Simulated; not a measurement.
**Molecular dynamics of HfNH₄ClO₂ (part 1 of 5)**

The run: molecular dynamics of HfNH₄ClO₂. Method and program: RKS BHLYP-D4/def2-SVP.

It belongs to a series of runs on one base structure; here: dynamics from the start. Figures and captions count atoms from 1; the log counts them from 0 in places.

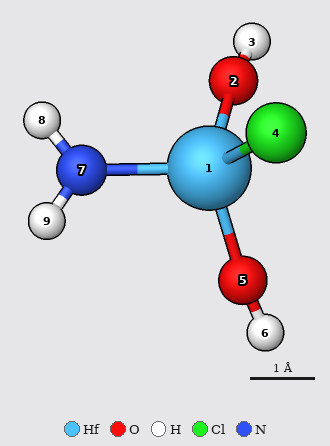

*The input geometry (ball-and-stick view, seen at a tilt; atoms are numbered from 1 in the order of the input). Sticks mark near contacts.*

Bond lengths as drawn: Cl–Hf 2.40 Å, Hf–N 2.03 Å, Hf–O 1.92 Å, H–N 1.01 Å and H–O 0.95 Å.

### Input file
```yaml
crystal:
  periodic: [false, false, false]
  atoms:
    - { symbol: Hf, position_ang: [-0.2159, -0.100516, -0.008284] }
    - { symbol: O, position_ang: [-0.367958, -0.181041, 1.902208] }
    - { symbol: H, position_ang: [-0.444696, -0.09919, 2.842636] }
    - { symbol: Cl, position_ang: [2.101798, 0.079473, -0.589244] }
    - { symbol: O, position_ang: [-1.175974, 1.325394, -0.859649] }
    - { symbol: H, position_ang: [-1.624051, 2.094323, -1.183806] }
    - { symbol: "N", position_ang: [-0.969392, -1.837127, -0.733349] }
    - { symbol: H, position_ang: [-0.980603, -2.724378, -0.250344] }
    - { symbol: H, position_ang: [-1.386423, -1.966538, -1.644269] }
basis:
  gaussian: { orbitals: def2-SVP }
hamiltonian:
  xc: { name: BHLYP }
  dispersion: d4
md:
  timestep: 0.5
  n_steps: 150
  ensemble: nvt_nose_hoover
  temperature: 300.0
  initial_velocities: maxwell_boltzmann
  seed: 759549
  nose_hoover: { tau: 100.0, chain_length: 3 }
```

Hardware: 2 threads of Intel Xeon (Granite Rapids), 32 GiB of memory available, shared host.

Launched with:
```bash
dft run input.yaml --threads 2 --pin off --max-ram 3072MiB --backend cpu --events-out ev --progress --plain --runs-dir out
```

### The program's output
```
Engine: dft, x86_64-unknown-linux-gnu
Functional definition: BHLYP
  parameter a = 0.5
  exchange = (1 - a)*b88_x + a*exact_x
  correlation = lyp_c
1168 factors; integrals over basis functions are off by at most 3.2e-4 eV
mean field evaluation 1: about -19459.4279 eV, gradient 8.1e1 eV
mean field evaluation 2: about -19447.1675 eV, gradient 1.1e2 eV
mean field evaluation 4: about -19471.4696 eV, gradient 2.3e0 eV
mean field evaluation 8: about -19471.5674 eV, gradient 9.1e-2 eV
mean field evaluation 16: about -19471.5674 eV, gradient 5.9e-5 eV
mean field -19471.56742773 eV, -715.5669046665 hartree, gradient 5.9e-5 eV, S^2 0.000000; 0 other end points of the search recorded, 0 dependent functions left out
the calculation of the forces begins
reference -19471.56765447 eV, -715.5669129991 hartree; 28, 28 occupied and 84, 84 virtual orbitals, 1168 factors
md step     0: t =     0.00 fs  T =   300.0 K  F+E_penalty+E_count = -19471.82289856 eV  E_kin = 0.271446 eV  conserved = -19471.55145256 eV  (28 SCF iters)
these checks for a lower state are left out or cut short: starts, cluster_reference, orbital_swaps, neighbouring_geometries, increment
1168 factors; integrals over basis functions are off by at most 3.3e-4 eV
mean field -19471.56311975 eV, -715.5667463514 hartree, gradient 2.4e-5 eV, S^2 0.000000; 0 other end points of the search recorded, 0 dependent functions left out
the calculation of the forces begins
reference -19471.56334654 eV, -715.5667546856 hartree; 28, 28 occupied and 84, 84 virtual orbitals, 1168 factors
md step     1: t =     0.50 fs  T =   294.9 K  F+E_penalty+E_count = -19471.81815891 eV  E_kin = 0.266823 eV  conserved = -19471.55133592 eV  (34 SCF iters, 3 dispersion substeps)
[... from here on the SCF iterations and repeated set-up lines of each step are left out, up to the last step ...]
md step     2: t =     1.00 fs  T =   281.8 K  F+E_penalty+E_count = -19471.80601781 eV  E_kin = 0.255011 eV  conserved = -19471.55100762 eV  (34 SCF iters, 3 dispersion substeps)
md step     3: t =     1.50 fs  T =   266.4 K  F+E_penalty+E_count = -19471.79166643 eV  E_kin = 0.241026 eV  conserved = -19471.55064216 eV  (34 SCF iters, 3 dispersion substeps)
md step     4: t =     2.00 fs  T =   254.7 K  F+E_penalty+E_count = -19471.78088898 eV  E_kin = 0.230485 eV  conserved = -19471.55040751 eV  (34 SCF iters, 3 dispersion substeps)
md step     5: t =     2.50 fs  T =   250.9 K  F+E_penalty+E_count = -19471.77740746 eV  E_kin = 0.227014 eV  conserved = -19471.55040107 eV  (34 SCF iters, 3 dispersion substeps)
md step     6: t =     3.00 fs  T =   255.0 K  F+E_penalty+E_count = -19471.78132096 eV  E_kin = 0.230712 eV  conserved = -19471.55062229 eV  (34 SCF iters, 3 dispersion substeps)
md step     7: t =     3.50 fs  T =   263.2 K  F+E_penalty+E_count = -19471.78911492 eV  E_kin = 0.238162 eV  conserved = -19471.55097336 eV  (34 SCF iters, 3 dispersion substeps)
md step     8: t =     4.00 fs  T =   269.6 K  F+E_penalty+E_count = -19471.79522444 eV  E_kin = 0.243965 eV  conserved = -19471.55128975 eV  (34 SCF iters, 3 dispersion substeps)
md step     9: t =     4.50 fs  T =   268.9 K  F+E_penalty+E_count = -19471.79463945 eV  E_kin = 0.243276 eV  conserved = -19471.55140396 eV  (34 SCF iters, 3 dispersion substeps)
md step    10: t =     5.00 fs  T =   259.0 K  F+E_penalty+E_count = -19471.78550048 eV  E_kin = 0.234317 eV  conserved = -19471.55123671 eV  (33 SCF iters, 3 dispersion substeps)
md step    11: t =     5.50 fs  T =   242.6 K  F+E_penalty+E_count = -19471.77028258 eV  E_kin = 0.219482 eV  conserved = -19471.55086589 eV  (34 SCF iters, 3 dispersion substeps)
md step    12: t =     6.00 fs  T =   225.6 K  F+E_penalty+E_count = -19471.75457126 eV  E_kin = 0.204147 eV  conserved = -19471.55050412 eV  (34 SCF iters, 3 dispersion substeps)
md step    13: t =     6.50 fs  T =   213.9 K  F+E_penalty+E_count = -19471.74383644 eV  E_kin = 0.193565 eV  conserved = -19471.55036684 eV  (34 SCF iters, 3 dispersion substeps)
md step    14: t =     7.00 fs  T =   209.7 K  F+E_penalty+E_count = -19471.74019320 eV  E_kin = 0.189784 eV  conserved = -19471.55052187 eV  (34 SCF iters, 3 dispersion substeps)
md step    15: t =     7.50 fs  T =   210.7 K  F+E_penalty+E_count = -19471.74136428 eV  E_kin = 0.190647 eV  conserved = -19471.55085011 eV  (34 SCF iters, 3 dispersion substeps)
md step    16: t =     8.00 fs  T =   211.6 K  F+E_penalty+E_count = -19471.74243520 eV  E_kin = 0.191447 eV  conserved = -19471.55114426 eV  (30 SCF iters, 3 dispersion substeps)
md step    17: t =     8.50 fs  T =   207.7 K  F+E_penalty+E_count = -19471.73897170 eV  E_kin = 0.187906 eV  conserved = -19471.55124827 eV  (34 SCF iters, 3 dispersion substeps)
md step    18: t =     9.00 fs  T =   197.3 K  F+E_penalty+E_count = -19471.72941900 eV  E_kin = 0.178497 eV  conserved = -19471.55113244 eV  (34 SCF iters, 3 dispersion substeps)
md step    19: t =     9.50 fs  T =   182.3 K  F+E_penalty+E_count = -19471.71560019 eV  E_kin = 0.164960 eV  conserved = -19471.55088035 eV  (34 SCF iters, 3 dispersion substeps)
md step    20: t =    10.00 fs  T =   167.0 K  F+E_penalty+E_count = -19471.70145405 eV  E_kin = 0.151097 eV  conserved = -19471.55062622 eV  (34 SCF iters, 3 dispersion substeps)
md step    21: t =    10.50 fs  T =   155.6 K  F+E_penalty+E_count = -19471.69095102 eV  E_kin = 0.140763 eV  conserved = -19471.55048831 eV  (34 SCF iters, 3 dispersion substeps)
md step    22: t =    11.00 fs  T =   150.4 K  F+E_penalty+E_count = -19471.68623659 eV  E_kin = 0.136047 eV  conserved = -19471.55052238 eV  (34 SCF iters, 3 dispersion substeps)
md step    23: t =    11.50 fs  T =   150.8 K  F+E_penalty+E_count = -19471.68675586 eV  E_kin = 0.136422 eV  conserved = -19471.55070241 eV  (35 SCF iters, 3 dispersion substeps)
md step    24: t =    12.00 fs  T =   153.8 K  F+E_penalty+E_count = -19471.68967185 eV  E_kin = 0.139149 eV  conserved = -19471.55093114 eV  (35 SCF iters, 3 dispersion substeps)
md step    25: t =    12.50 fs  T =   155.6 K  F+E_penalty+E_count = -19471.69139224 eV  E_kin = 0.140759 eV  conserved = -19471.55108500 eV  (35 SCF iters, 3 dispersion substeps)
md step    26: t =    13.00 fs  T =   153.5 K  F+E_penalty+E_count = -19471.68948947 eV  E_kin = 0.138907 eV  conserved = -19471.55108131 eV  (35 SCF iters, 3 dispersion substeps)
md step    27: t =    13.50 fs  T =   147.6 K  F+E_penalty+E_count = -19471.68395662 eV  E_kin = 0.133568 eV  conserved = -19471.55093642 eV  (35 SCF iters, 3 dispersion substeps)
md step    28: t =    14.00 fs  T =   140.1 K  F+E_penalty+E_count = -19471.67695425 eV  E_kin = 0.126793 eV  conserved = -19471.55075891 eV  (35 SCF iters, 3 dispersion substeps)
md step    29: t =    14.50 fs  T =   133.9 K  F+E_penalty+E_count = -19471.67118112 eV  E_kin = 0.121163 eV  conserved = -19471.55066685 eV  (35 SCF iters, 3 dispersion substeps)
md step    30: t =    15.00 fs  T =   130.5 K  F+E_penalty+E_count = -19471.66809837 eV  E_kin = 0.118103 eV  conserved = -19471.55069721 eV  (35 SCF iters, 3 dispersion substeps)
md step    31: t =    15.50 fs  T =   129.6 K  F+E_penalty+E_count = -19471.66733197 eV  E_kin = 0.117293 eV  conserved = -19471.55079515 eV  (35 SCF iters, 3 dispersion substeps)
md step    32: t =    16.00 fs  T =   129.7 K  F+E_penalty+E_count = -19471.66743957 eV  E_kin = 0.117373 eV  conserved = -19471.55088110 eV  (35 SCF iters, 3 dispersion substeps)
md step    33: t =    16.50 fs  T =   129.4 K  F+E_penalty+E_count = -19471.66710072 eV  E_kin = 0.117065 eV  conserved = -19471.55091277 eV  (34 SCF iters, 3 dispersion substeps)
md step    34: t =    17.00 fs  T =   128.0 K  F+E_penalty+E_count = -19471.66580235 eV  E_kin = 0.115852 eV  conserved = -19471.55089202 eV  (30 SCF iters, 3 dispersion substeps)
md step    35: t =    17.50 fs  T =   126.0 K  F+E_penalty+E_count = -19471.66385199 eV  E_kin = 0.114019 eV  conserved = -19471.55084182 eV  (34 SCF iters, 3 dispersion substeps)
md step    36: t =    18.00 fs  T =   124.1 K  F+E_penalty+E_count = -19471.66202169 eV  E_kin = 0.112308 eV  conserved = -19471.55079124 eV  (34 SCF iters, 3 dispersion substeps)
md step    37: t =    18.50 fs  T =   123.2 K  F+E_penalty+E_count = -19471.66107054 eV  E_kin = 0.111450 eV  conserved = -19471.55077051 eV  (34 SCF iters, 3 dispersion substeps)
md step    38: t =    19.00 fs  T =   123.4 K  F+E_penalty+E_count = -19471.66126566 eV  E_kin = 0.111690 eV  conserved = -19471.55080045 eV  (34 SCF iters, 3 dispersion substeps)
md step    39: t =    19.50 fs  T =   124.4 K  F+E_penalty+E_count = -19471.66208470 eV  E_kin = 0.112515 eV  conserved = -19471.55087403 eV  (34 SCF iters, 3 dispersion substeps)
md step    40: t =    20.00 fs  T =   124.7 K  F+E_penalty+E_count = -19471.66236624 eV  E_kin = 0.112806 eV  conserved = -19471.55094679 eV  (35 SCF iters, 3 dispersion substeps)
md step    41: t =    20.50 fs  T =   123.3 K  F+E_penalty+E_count = -19471.66101875 eV  E_kin = 0.111536 eV  conserved = -19471.55095531 eV  (35 SCF iters, 3 dispersion substeps)
md step    42: t =    21.00 fs  T =   120.1 K  F+E_penalty+E_count = -19471.65797246 eV  E_kin = 0.108665 eV  conserved = -19471.55086664 eV  (35 SCF iters, 3 dispersion substeps)
md step    43: t =    21.50 fs  T =   116.7 K  F+E_penalty+E_count = -19471.65463102 eV  E_kin = 0.105554 eV  conserved = -19471.55072455 eV  (35 SCF iters, 3 dispersion substeps)
md step    44: t =    22.00 fs  T =   115.2 K  F+E_penalty+E_count = -19471.65315720 eV  E_kin = 0.104253 eV  conserved = -19471.55064182 eV  (35 SCF iters, 3 dispersion substeps)
md step    45: t =    22.50 fs  T =   117.0 K  F+E_penalty+E_count = -19471.65477367 eV  E_kin = 0.105891 eV  conserved = -19471.55071403 eV  (35 SCF iters, 3 dispersion substeps)
md step    46: t =    23.00 fs  T =   120.9 K  F+E_penalty+E_count = -19471.65837036 eV  E_kin = 0.109380 eV  conserved = -19471.55092088 eV  (35 SCF iters, 3 dispersion substeps)
md step    47: t =    23.50 fs  T =   123.5 K  F+E_penalty+E_count = -19471.66083626 eV  E_kin = 0.111750 eV  conserved = -19471.55112139 eV  (35 SCF iters, 3 dispersion substeps)
md step    48: t =    24.00 fs  T =   121.7 K  F+E_penalty+E_count = -19471.65915327 eV  E_kin = 0.110132 eV  conserved = -19471.55116553 eV  (35 SCF iters, 3 dispersion substeps)
md step    49: t =    24.50 fs  T =   114.8 K  F+E_penalty+E_count = -19471.65263296 eV  E_kin = 0.103869 eV  conserved = -19471.55101583 eV  (35 SCF iters, 3 dispersion substeps)
md step    50: t =    25.00 fs  T =   105.1 K  F+E_penalty+E_count = -19471.64350852 eV  E_kin = 0.095096 eV  conserved = -19471.55076829 eV  (35 SCF iters, 3 dispersion substeps)
md step    51: t =    25.50 fs  T =    96.6 K  F+E_penalty+E_count = -19471.63552601 eV  E_kin = 0.087409 eV  conserved = -19471.55057185 eV  (35 SCF iters, 3 dispersion substeps)
md step    52: t =    26.00 fs  T =    92.5 K  F+E_penalty+E_count = -19471.63169884 eV  E_kin = 0.083721 eV  conserved = -19471.55052735 eV  (29 SCF iters, 3 dispersion substeps)
md step    53: t =    26.50 fs  T =    93.6 K  F+E_penalty+E_count = -19471.63272760 eV  E_kin = 0.084730 eV  conserved = -19471.55064357 eV  (34 SCF iters, 3 dispersion substeps)
md step    54: t =    27.00 fs  T =    98.0 K  F+E_penalty+E_count = -19471.63680416 eV  E_kin = 0.088697 eV  conserved = -19471.55085651 eV  (35 SCF iters, 3 dispersion substeps)
md step    55: t =    27.50 fs  T =   102.1 K  F+E_penalty+E_count = -19471.64057720 eV  E_kin = 0.092366 eV  conserved = -19471.55107103 eV  (35 SCF iters, 3 dispersion substeps)
md step    56: t =    28.00 fs  T =   102.2 K  F+E_penalty+E_count = -19471.64066144 eV  E_kin = 0.092444 eV  conserved = -19471.55119327 eV  (35 SCF iters, 3 dispersion substeps)
md step    57: t =    28.50 fs  T =    96.3 K  F+E_penalty+E_count = -19471.63515438 eV  E_kin = 0.087092 eV  conserved = -19471.55115371 eV  (35 SCF iters, 3 dispersion substeps)
md step    58: t =    29.00 fs  T =    85.1 K  F+E_penalty+E_count = -19471.62472954 eV  E_kin = 0.076990 eV  conserved = -19471.55093971 eV  (35 SCF iters, 3 dispersion substeps)
md step    59: t =    29.50 fs  T =    72.3 K  F+E_penalty+E_count = -19471.61277829 eV  E_kin = 0.065445 eV  conserved = -19471.55062998 eV  (35 SCF iters, 3 dispersion substeps)
md step    60: t =    30.00 fs  T =    63.1 K  F+E_penalty+E_count = -19471.60411847 eV  E_kin = 0.057114 eV  conserved = -19471.55038760 eV  (35 SCF iters, 3 dispersion substeps)
md step    61: t =    30.50 fs  T =    61.4 K  F+E_penalty+E_count = -19471.60246192 eV  E_kin = 0.055551 eV  conserved = -19471.55037492 eV  (35 SCF iters, 3 dispersion substeps)
md step    62: t =    31.00 fs  T =    67.3 K  F+E_penalty+E_count = -19471.60797062 eV  E_kin = 0.060891 eV  conserved = -19471.55063041 eV  (35 SCF iters, 3 dispersion substeps)
md step    63: t =    31.50 fs  T =    76.6 K  F+E_penalty+E_count = -19471.61671684 eV  E_kin = 0.069349 eV  conserved = -19471.55101761 eV  (35 SCF iters, 3 dispersion substeps)
md step    64: t =    32.00 fs  T =    83.1 K  F+E_penalty+E_count = -19471.62276903 eV  E_kin = 0.075225 eV  conserved = -19471.55130763 eV  (35 SCF iters, 3 dispersion substeps)
md step    65: t =    32.50 fs  T =    82.0 K  F+E_penalty+E_count = -19471.62166889 eV  E_kin = 0.074222 eV  conserved = -19471.55133044 eV  (35 SCF iters, 3 dispersion substeps)
md step    66: t =    33.00 fs  T =    72.9 K  F+E_penalty+E_count = -19471.61304323 eV  E_kin = 0.065966 eV  conserved = -19471.55107509 eV  (35 SCF iters, 3 dispersion substeps)
md step    67: t =    33.50 fs  T =    59.9 K  F+E_penalty+E_count = -19471.60080690 eV  E_kin = 0.054223 eV  conserved = -19471.55068308 eV  (35 SCF iters, 3 dispersion substeps)
md step    68: t =    34.00 fs  T =    49.5 K  F+E_penalty+E_count = -19471.59100977 eV  E_kin = 0.044834 eV  conserved = -19471.55036089 eV  (35 SCF iters, 3 dispersion substeps)
md step    69: t =    34.50 fs  T =    47.1 K  F+E_penalty+E_count = -19471.58865034 eV  E_kin = 0.042643 eV  conserved = -19471.55027007 eV  (29 SCF iters, 3 dispersion substeps)
md step    70: t =    35.00 fs  T =    54.2 K  F+E_penalty+E_count = -19471.59515623 eV  E_kin = 0.049052 eV  conserved = -19471.55045019 eV  (35 SCF iters, 3 dispersion substeps)
md step    71: t =    35.50 fs  T =    67.8 K  F+E_penalty+E_count = -19471.60774179 eV  E_kin = 0.061383 eV  conserved = -19471.55080695 eV  (35 SCF iters, 3 dispersion substeps)
md step    72: t =    36.00 fs  T =    82.1 K  F+E_penalty+E_count = -19471.62085243 eV  E_kin = 0.074267 eV  conserved = -19471.55116242 eV  (35 SCF iters, 3 dispersion substeps)
md step    73: t =    36.50 fs  T =    91.0 K  F+E_penalty+E_count = -19471.62893443 eV  E_kin = 0.082327 eV  conserved = -19471.55133690 eV  (35 SCF iters, 3 dispersion substeps)
md step    74: t =    37.00 fs  T =    91.6 K  F+E_penalty+E_count = -19471.62923921 eV  E_kin = 0.082900 eV  conserved = -19471.55123216 eV  (35 SCF iters, 3 dispersion substeps)
md step    75: t =    37.50 fs  T =    85.7 K  F+E_penalty+E_count = -19471.62334096 eV  E_kin = 0.077506 eV  conserved = -19471.55088951 eV  (35 SCF iters, 3 dispersion substeps)
md step    76: t =    38.00 fs  T =    78.7 K  F+E_penalty+E_count = -19471.61647172 eV  E_kin = 0.071190 eV  conserved = -19471.55048899 eV  (35 SCF iters, 3 dispersion substeps)
md step    77: t =    38.50 fs  T =    77.2 K  F+E_penalty+E_count = -19471.61474193 eV  E_kin = 0.069837 eV  conserved = -19471.55025998 eV  (35 SCF iters, 3 dispersion substeps)
md step    78: t =    39.00 fs  T =    84.9 K  F+E_penalty+E_count = -19471.62164996 eV  E_kin = 0.076825 eV  conserved = -19471.55033659 eV  (34 SCF iters, 3 dispersion substeps)
md step    79: t =    39.50 fs  T =   100.7 K  F+E_penalty+E_count = -19471.63605014 eV  E_kin = 0.091078 eV  conserved = -19471.55066637 eV  (35 SCF iters, 3 dispersion substeps)
md step    80: t =    40.00 fs  T =   119.1 K  F+E_penalty+E_count = -19471.65292647 eV  E_kin = 0.107786 eV  conserved = -19471.55105413 eV  (35 SCF iters, 3 dispersion substeps)
md step    81: t =    40.50 fs  T =   134.0 K  F+E_penalty+E_count = -19471.66634019 eV  E_kin = 0.121214 eV  conserved = -19471.55129656 eV  (35 SCF iters, 3 dispersion substeps)
md step    82: t =    41.00 fs  T =   141.2 K  F+E_penalty+E_count = -19471.67256288 eV  E_kin = 0.127725 eV  conserved = -19471.55129175 eV  (35 SCF iters, 3 dispersion substeps)
md step    83: t =    41.50 fs  T =   140.8 K  F+E_penalty+E_count = -19471.67170476 eV  E_kin = 0.127389 eV  conserved = -19471.55106366 eV  (35 SCF iters, 3 dispersion substeps)
md step    84: t =    42.00 fs  T =   136.7 K  F+E_penalty+E_count = -19471.66737215 eV  E_kin = 0.123684 eV  conserved = -19471.55072956 eV  (35 SCF iters, 3 dispersion substeps)
md step    85: t =    42.50 fs  T =   134.5 K  F+E_penalty+E_count = -19471.66482633 eV  E_kin = 0.121711 eV  conserved = -19471.55044690 eV  (35 SCF iters, 3 dispersion substeps)
md step    86: t =    43.00 fs  T =   139.0 K  F+E_penalty+E_count = -19471.66849057 eV  E_kin = 0.125765 eV  conserved = -19471.55035440 eV  (29 SCF iters, 3 dispersion substeps)
md step    87: t =    43.50 fs  T =   151.7 K  F+E_penalty+E_count = -19471.67977862 eV  E_kin = 0.137218 eV  conserved = -19471.55050872 eV  (34 SCF iters, 3 dispersion substeps)
md step    88: t =    44.00 fs  T =   169.9 K  F+E_penalty+E_count = -19471.69624237 eV  E_kin = 0.153707 eV  conserved = -19471.55084138 eV  (34 SCF iters, 3 dispersion substeps)
md step    89: t =    44.50 fs  T =   188.1 K  F+E_penalty+E_count = -19471.71266589 eV  E_kin = 0.170198 eV  conserved = -19471.55117618 eV  (33 SCF iters, 3 dispersion substeps)
md step    90: t =    45.00 fs  T =   200.7 K  F+E_penalty+E_count = -19471.72379035 eV  E_kin = 0.181618 eV  conserved = -19471.55132068 eV  (34 SCF iters, 3 dispersion substeps)
md step    91: t =    45.50 fs  T =   205.2 K  F+E_penalty+E_count = -19471.72725158 eV  E_kin = 0.185675 eV  conserved = -19471.55118884 eV  (34 SCF iters, 3 dispersion substeps)
md step    92: t =    46.00 fs  T =   203.5 K  F+E_penalty+E_count = -19471.72488357 eV  E_kin = 0.184098 eV  conserved = -19471.55086960 eV  (34 SCF iters, 3 dispersion substeps)
md step    93: t =    46.50 fs  T =   200.4 K  F+E_penalty+E_count = -19471.72138954 eV  E_kin = 0.181368 eV  conserved = -19471.55057388 eV  (34 SCF iters, 3 dispersion substeps)
md step    94: t =    47.00 fs  T =   200.9 K  F+E_penalty+E_count = -19471.72120137 eV  E_kin = 0.181742 eV  conserved = -19471.55048187 eV  (34 SCF iters, 3 dispersion substeps)
```

Cost: the BHLYP-D4/def2-SVP dynamics run behind this (9 atoms in its input) took 5.7 min on 2 threads of Intel Xeon 6975P-C (Granite Rapids). The machine was shared, so the time is rough. The program was a development build.
